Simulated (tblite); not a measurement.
## CHO₃ (charge −1): molecular dynamics

CHO₃, charge −1, SMILES O=C([O-])O, computed with GFN2-xTB Langevin dynamics, gas phase (tblite 0.8.0).

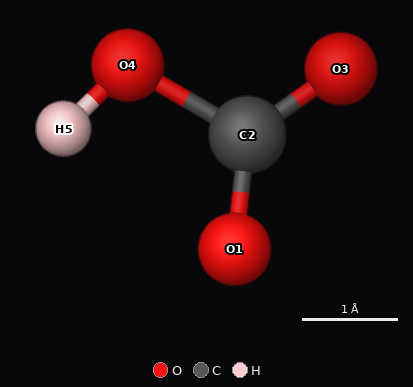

Figure 1. The input geometry (ball-and-stick view, seen at a tilt; atoms are numbered from 1 in the order of the input).

## Input
```
{"job": {"dt": 1.5, "steps": 8000, "equilibration": 400, "friction": 0.005, "h_mass": 4.0, "temperature": 300, "xc": "GFN2-xTB", "basis": "xTB", "kind": "md"}, "charge": -1, "multiplicity": 1}
O     -0.401912     1.165839    -0.473173
C     -0.458891    -0.004017    -0.100109
O     -1.384032    -0.793228    -0.018647
O      0.827349    -0.541229     0.323375
H      1.451973     0.184045     0.205125
```

The first line tells a small driver script what to run in tblite; the rest is the geometry in Å.

Command:
```bash
OMP_NUM_THREADS=1 python <driver script> task.json out
```

## What the program printed
```
t/fs     T/K   E - E0/eV
     0.0    146.7     0.0000
   525.0    388.4     0.1261
  1050.0    188.0     0.1561
  1575.0    178.0     0.0738
  2100.0    333.7     0.0428
  2625.0    350.3     0.2049
  3150.0    464.0     0.0948
  3675.0    195.4     0.1707
  4200.0    279.2     0.2107
  4725.0    268.3     0.1606
  5250.0    258.6     0.1649
  5775.0    384.3     0.0801
  6300.0    387.5     0.0693
  6825.0    276.3     0.1001
  7350.0    439.4     0.1297
  7875.0    417.4     0.2105
  8400.0    370.8     0.1124
  8925.0    221.4     0.0772
  9450.0    254.9     0.0900
  9975.0    384.3     0.0800
 10500.0    314.5     0.0966
 11025.0    178.5     0.1490
 11550.0    251.5     0.1028
 12075.0    212.9     0.1392
 12600.0    215.0     0.1972
```

## Trajectory as extended XYZ (Å, eV, eV/Å), 25 frames, from step=0 to step=8400
```
5
Properties=species:S:1:pos:R:3:forces:R:3 step=0 time_fs=0.0 energy=-411.02661 temperature=146.7
O    -0.4019    1.1658   -0.4732    0.0000   0.0000   0.0000
C    -0.4589   -0.0040   -0.1001    0.0010   0.0000   0.0010
O    -1.3840   -0.7932   -0.0186    0.0000   0.0000   0.0000
O     0.8273   -0.5412    0.3234   -0.0010  -0.0010   0.0000
H     1.4520    0.1840    0.2051    0.0000   0.0010   0.0000
5
Properties=species:S:1:pos:R:3:forces:R:3 step=350 time_fs=525.0 energy=-410.90050 temperature=388.4
O     1.1264    0.9702    0.7273    0.8810   1.1640   0.7010
C     0.2125    0.2735    0.3482   -1.8020  -0.1390  -0.2740
O    -1.0255    0.4042    0.4503    2.0440  -0.6680  -0.3350
O     0.7004   -0.8879   -0.3704   -0.6360  -0.8380  -0.5220
H     1.6624   -0.8777   -0.5224   -0.4880   0.4810   0.4290
5
Properties=species:S:1:pos:R:3:forces:R:3 step=700 time_fs=1050.0 energy=-410.87047 temperature=188.0
O     0.0192    1.6184    0.0989    0.4720   0.4770   0.4400
C    -0.3744    0.5308   -0.2621   -0.5870  -2.7610  -0.0670
O    -0.2219   -0.6360    0.1702   -0.4260   2.5480  -1.0530
O    -1.2429    0.6669   -1.5114    0.5520  -1.5420   1.1960
H    -1.0318    1.5557   -1.7165   -0.0110   1.2780  -0.5160
5
Properties=species:S:1:pos:R:3:forces:R:3 step=1050 time_fs=1575.0 energy=-410.95278 temperature=178.0
O     0.1110    0.6980   -1.5166    0.0570   1.1530   0.3820
C    -0.2511   -0.3688   -1.9464   -0.5280  -1.6990  -0.6320
O     0.2991   -1.4467   -2.0960    0.5670  -0.0290   0.1100
O    -1.6440   -0.4792   -2.4022    0.1980  -0.2160  -0.0460
H    -2.1168    0.3088   -2.1721   -0.2940   0.7910   0.1860
5
Properties=species:S:1:pos:R:3:forces:R:3 step=1400 time_fs=2100.0 energy=-410.98383 temperature=333.7
O     0.8506   -0.8294   -0.2593    0.0410   0.0750   0.1390
C     0.1586   -1.0466   -1.2485   -0.1090  -0.0220   0.2380
O     0.2716   -1.8438   -2.1581    0.0750  -0.0840  -0.3570
O    -1.0450   -0.2232   -1.3189   -0.2390   0.1310   0.7050
H    -1.1878    0.1083   -0.4062    0.2320  -0.1000  -0.7260
5
Properties=species:S:1:pos:R:3:forces:R:3 step=1750 time_fs=2625.0 energy=-410.82174 temperature=350.3
O     1.5371   -2.1630   -2.6650   -0.5270   0.6670   0.8240
C     0.4303   -1.7685   -2.2083    0.7380  -2.5020  -2.7000
O    -0.6663   -2.1510   -2.6279   -0.1260   0.6820   0.5190
O     0.4770   -0.9008   -1.1655   -0.6630   1.0490   1.3280
H     1.3420   -0.9842   -0.7719    0.5770   0.1040   0.0290
5
Properties=species:S:1:pos:R:3:forces:R:3 step=2100 time_fs=3150.0 energy=-410.93183 temperature=464.0
O    -0.1301   -1.9982   -2.2653   -0.3720  -0.1340   0.0830
C    -0.3061   -3.1998   -2.4533    0.8830  -0.7780  -1.1630
O    -0.1249   -3.8948   -3.4640   -0.3030   0.6800   1.0810
O    -0.7224   -3.9524   -1.2744   -0.2590   0.1300  -0.4030
H    -1.2041   -3.2955   -0.7703    0.0510   0.1020   0.4020
5
Properties=species:S:1:pos:R:3:forces:R:3 step=2450 time_fs=3675.0 energy=-410.85589 temperature=195.4
O    -1.5647   -3.3718   -1.7479   -0.2370  -0.2740  -0.1740
C    -0.6922   -3.0046   -2.5220    0.3530   0.7260  -0.4910
O    -0.7023   -2.6449   -3.6982    0.0210  -0.3350   0.9820
O     0.6396   -2.9313   -1.8675   -0.2590  -1.9220   0.9690
H     0.5878   -3.6824   -1.1724    0.1210   1.8050  -1.2870
5
Properties=species:S:1:pos:R:3:forces:R:3 step=2800 time_fs=4200.0 energy=-410.81590 temperature=279.2
O    -0.1223   -4.7662   -2.1553   -0.3690   2.1410  -0.8680
C    -0.6183   -3.7065   -2.5833    0.7270  -0.0510  -0.0200
O    -1.7433   -3.2741   -2.7051   -0.6650  -0.6840   0.2870
O     0.2994   -2.5958   -3.1115    0.6470  -1.3840   0.7200
H     1.2226   -2.8185   -2.8989   -0.3400  -0.0220  -0.1190
5
Properties=species:S:1:pos:R:3:forces:R:3 step=3150 time_fs=4725.0 energy=-410.86603 temperature=268.3
O     0.1799   -4.1263   -3.3148   -0.3580   0.8360  -0.0650
C    -0.0297   -2.9047   -3.4225    0.4900  -1.0740   0.5130
O    -0.9096   -2.1765   -3.0052   -0.4570  -0.0820  -0.0650
O     1.0275   -2.2046   -4.0956   -2.1570   2.2280  -0.4700
H     1.7912   -2.6904   -4.0331    2.4830  -1.9090   0.0870
5
Properties=species:S:1:pos:R:3:forces:R:3 step=3500 time_fs=5250.0 energy=-410.86172 temperature=258.6
O    -0.5792   -3.9832   -4.9507    0.1110   0.7650   0.7780
C    -0.6985   -2.9317   -4.3290   -0.3220   0.8680  -1.1350
O    -1.2430   -2.5596   -3.3047    0.6740  -0.5270  -0.6810
O    -0.1303   -1.6979   -5.1471   -0.4450  -0.6770   1.1270
H     0.2940   -1.9899   -5.9532   -0.0180  -0.4290  -0.0900
5
Properties=species:S:1:pos:R:3:forces:R:3 step=3850 time_fs=5775.0 energy=-410.94653 temperature=384.3
O    -1.5012   -2.2742   -4.7246   -0.0560   0.7320  -0.7300
C    -2.0375   -1.2675   -4.2465    0.4230  -1.0630  -0.2400
O    -2.4382   -1.1077   -3.1226   -0.6260   0.4270   1.6760
O    -2.2482   -0.1245   -5.0772    0.3030  -0.1660  -0.9050
H    -1.9380   -0.3624   -5.9663   -0.0440   0.0700   0.1990
5
Properties=species:S:1:pos:R:3:forces:R:3 step=4200 time_fs=6300.0 energy=-410.95727 temperature=387.5
O    -1.9987   -0.2850   -4.8417    0.3140   0.7970  -0.8910
C    -2.7453   -0.3860   -3.8836    0.8230  -1.2160  -0.1550
O    -3.5516    0.3292   -3.3474   -0.5380   0.4790   0.3130
O    -2.5775   -1.7020   -3.2706   -0.1730  -0.7330   0.6800
H    -1.8932   -2.2248   -3.7352   -0.4260   0.6720   0.0520
5
Properties=species:S:1:pos:R:3:forces:R:3 step=4550 time_fs=6825.0 energy=-410.92651 temperature=276.3
O    -3.0064    0.1180   -5.4567    0.0100   0.0520  -0.6770
C    -2.6254   -0.2264   -4.3463    0.7030   1.1160  -1.0430
O    -3.2115   -0.7417   -3.4443   -0.5040  -0.9260   1.6440
O    -1.2075    0.1432   -4.1080   -0.9800  -1.0480   2.0890
H    -0.9307    0.4252   -4.9388    0.7710   0.8070  -2.0130
5
Properties=species:S:1:pos:R:3:forces:R:3 step=4900 time_fs=7350.0 energy=-410.89687 temperature=439.4
O    -2.8535    0.6018   -6.3375    0.0440  -0.1530   0.8980
C    -2.3771    0.7881   -5.1991    0.4440   0.5590  -2.7240
O    -2.8180    0.7199   -4.1000   -1.1250  -0.5450   2.2320
O    -1.0218    1.3043   -5.2910   -0.0090  -0.0510   0.1570
H    -1.0364    1.4594   -6.2321    0.6460   0.1890  -0.5620
5
Properties=species:S:1:pos:R:3:forces:R:3 step=5250 time_fs=7875.0 energy=-410.81607 temperature=417.4
O    -3.0946    1.7489   -8.0461    0.1890   0.0280  -0.3420
C    -2.5663    1.5434   -6.9517   -2.1180  -1.4920   0.8340
O    -2.9505    0.7162   -6.0736    1.5260   1.8420  -1.4040
O    -1.4944    2.4031   -6.6517    0.5470  -1.0580   2.3480
H    -1.2531    3.0017   -7.3256   -0.1440   0.6800  -1.4360
5
Properties=species:S:1:pos:R:3:forces:R:3 step=5600 time_fs=8400.0 energy=-410.91417 temperature=370.8
O    -1.9376    1.4870   -9.3373   -0.6380  -0.2310  -0.7110
C    -1.7890    1.7749   -8.1658    1.1960  -0.0140   1.2320
O    -2.1519    1.2931   -7.1102   -0.4060  -0.0830  -0.1170
O    -0.8283    2.9009   -8.0045   -0.7420  -0.0130  -0.8090
H    -0.8676    3.1724   -8.9380    0.5890   0.3420   0.4050
5
Properties=species:S:1:pos:R:3:forces:R:3 step=5950 time_fs=8925.0 energy=-410.94938 temperature=221.4
O    -1.3761    2.0051   -9.2476    0.6050  -0.8830   0.6980
C    -0.9874    1.1014   -8.4949   -0.6290  -0.3920   0.4890
O    -1.3356   -0.0790   -8.3488    0.6920   1.6730  -0.3530
O     0.0403    1.5474   -7.4804   -0.6300  -0.8190  -0.6120
H     0.1428    2.4900   -7.5776   -0.0380   0.4220  -0.2220
5
Properties=species:S:1:pos:R:3:forces:R:3 step=6300 time_fs=9450.0 energy=-410.93665 temperature=254.9
O    -1.3460    2.4747   -9.7028   -0.3490  -0.7200  -0.2980
C    -0.7310    1.9398   -8.7860    1.0900  -0.7290   0.5120
O    -0.3557    0.7830   -8.5296   -0.7750   1.7930  -0.5070
O    -0.2963    2.9695   -7.8232    0.0440  -0.7640   0.3580
H    -0.8427    3.7109   -8.0800   -0.0100   0.4200  -0.0650
5
Properties=species:S:1:pos:R:3:forces:R:3 step=6650 time_fs=9975.0 energy=-410.94660 temperature=384.3
O     0.7339    3.1622   -9.0280   -0.2460   0.0270   1.0950
C     0.5553    3.3443   -7.8032    0.8840  -0.1290  -1.5880
O     0.9183    2.6925   -6.8387   -0.3480  -0.0360   0.0580
O    -0.0924    4.5864   -7.5120   -0.2720   0.1520   0.9810
H    -0.0166    5.1693   -8.2629   -0.0170  -0.0150  -0.5470
5
Properties=species:S:1:pos:R:3:forces:R:3 step=7000 time_fs=10500.0 energy=-410.92999 temperature=314.5
O     2.8714    4.8641   -9.1079   -0.8010  -1.0890   0.6720
C     2.3988    4.3254   -8.0913    0.4710   0.8920   0.3730
O     1.6920    3.3670   -7.8296    0.4940   0.5110  -0.5770
O     2.8271    5.1256   -6.8726   -0.2500  -0.3910  -0.8610
H     3.2787    5.8398   -7.3410    0.0860   0.0770   0.3930
5
Properties=species:S:1:pos:R:3:forces:R:3 step=7350 time_fs=11025.0 energy=-410.87757 temperature=178.5
O     5.2190    4.8209   -8.8882   -1.8130  -0.2290   0.3590
C     3.9837    5.0687   -8.7134    1.9130  -0.8350  -1.6610
O     2.9900    4.4708   -9.1428    0.8320   0.7840   0.8790
O     3.8306    6.3008   -8.0506   -0.1360   0.6060   0.8650
H     4.7366    6.5590   -7.7519   -0.7960  -0.3270  -0.4430
5
Properties=species:S:1:pos:R:3:forces:R:3 step=7700 time_fs=11550.0 energy=-410.92386 temperature=251.5
O     5.4298    3.0600   -7.9690    0.6230   0.9020   0.4340
C     4.4065    3.4646   -8.5148   -0.0400  -1.3690   0.1400
O     3.6077    2.7825   -9.1305   -0.8230  -0.0290  -0.7190
O     4.0392    4.8249   -8.3877   -0.4590   0.2060  -0.3810
H     4.6455    5.2601   -7.8063    0.6990   0.2900   0.5270
5
Properties=species:S:1:pos:R:3:forces:R:3 step=8050 time_fs=12075.0 energy=-410.88737 temperature=212.9
O     6.4623    2.5852   -9.9879   -1.9510   0.3680  -0.2110
C     5.2529    2.9408   -9.9222    3.5500   0.4330   0.4770
O     4.2269    2.3211   -9.8725   -0.8840  -0.2330  -0.1390
O     5.1415    4.4052   -9.7656   -1.6430  -0.4230   0.0220
H     5.9344    4.8786   -9.9682    0.9270  -0.1450  -0.1490
5
Properties=species:S:1:pos:R:3:forces:R:3 step=8400 time_fs=12600.0 energy=-410.82937 temperature=215.0
O     6.9343    1.0505   -9.8254   -0.2810   0.7730   0.6150
C     6.3803    2.1510   -9.6504    2.3260  -1.5850  -0.9330
O     5.2434    2.4900   -9.7587   -2.2610   0.5580   0.0380
O     7.2809    3.2563   -9.4318    1.5960   0.0590   1.3310
H     8.1163    2.9630   -8.9472   -1.3800   0.1950  -1.0510
```

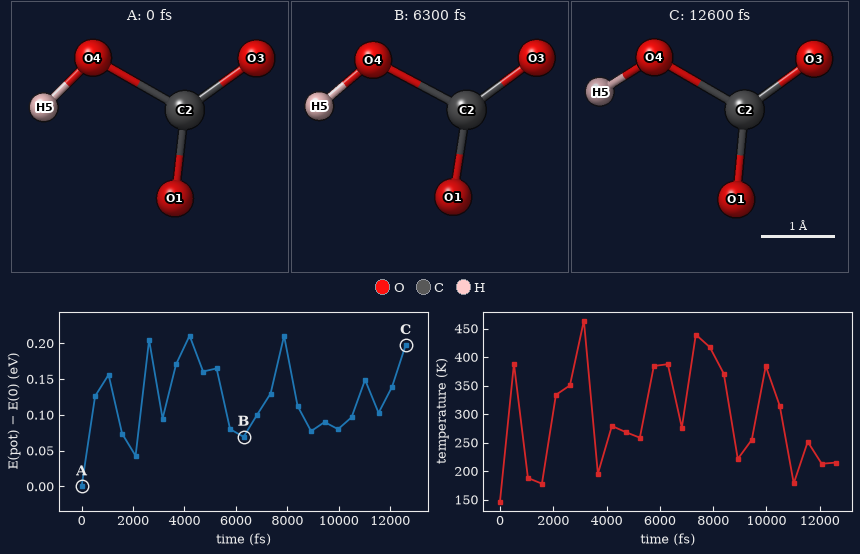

Figure 2. Frames of the molecular dynamics (ball-and-stick, seen on its broad side) above the curves, on which the letters mark them. The trajectory kept here has 25 frames over 12600 fs. The temperature starts at 147 K, ranges from 147 to 464 K and averages 302 K over the second half. The potential energy ends 0.197 eV above its first value. After an unweighted best fit of the last frame on the first, the root-mean-square displacement is 0.14 Å.

## Summary

- outcome: finished
- mean temperature over the second half: 302 K
- trajectory: 25 frames kept, 12600 fs
- hardware: 1 CPU thread, shared host
- wall time: 18 s
- peak memory: 0.32 GiB

Hardware used: one thread of AMD EPYC 7B13. The machine was shared with other jobs.
